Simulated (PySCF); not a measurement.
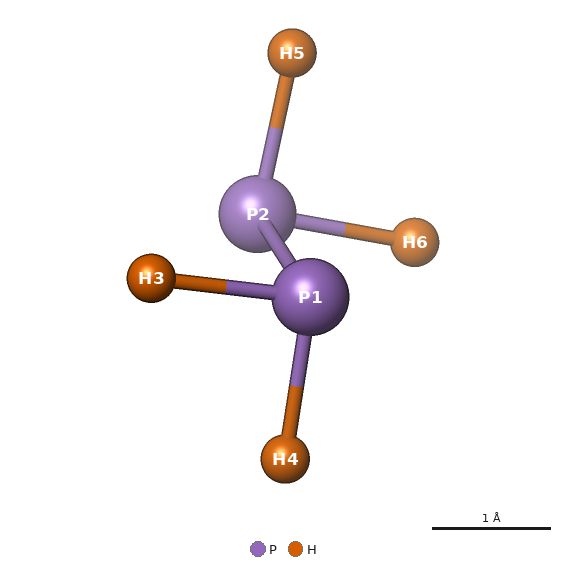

Orthographic view. Atoms fade into the background with distance from the viewer. Computed geometry: PBE0-D3(BJ)/def2-SVP optimisation. No frequency run is at hand to confirm it as a minimum.

Write a MOL file (V2000) with the atoms in numerical order, bonds sorted by atom number with the orders drawn, and coordinates in the frame of the picture: x right, y up, z towards the viewer, origin at the mean position.

```
P2H4
                    3D

  6  5  0  0  0  0  0  0  0  0999 V2000
    0.2100   -0.3400    1.0500 P   0  0  0  0  0  0  0  0  0  0  0  0
   -0.2300    0.3700   -1.0400 P   0  0  0  0  0  0  0  0  0  0  0  0
   -1.1400   -0.1800    1.4900 H   0  0  0  0  0  0  0  0  0  0  0  0
    0.0000   -1.7100    0.7200 H   0  0  0  0  0  0  0  0  0  0  0  0
    0.0600    1.7300   -0.7300 H   0  0  0  0  0  0  0  0  0  0  0  0
    1.1000    0.1300   -1.4900 H   0  0  0  0  0  0  0  0  0  0  0  0
  1  2  1  0
  1  3  1  0
  1  4  1  0
  2  5  1  0
  2  6  1  0
M  END
```

Run time: the PBE0-D3(BJ)/def2-SVP geometry optimisation behind this (6 atoms in its input) took 5.6 s of wall time on one thread of AMD EPYC 7R43, with a peak memory of 0.26 GiB. The host was shared, so the time is rough.
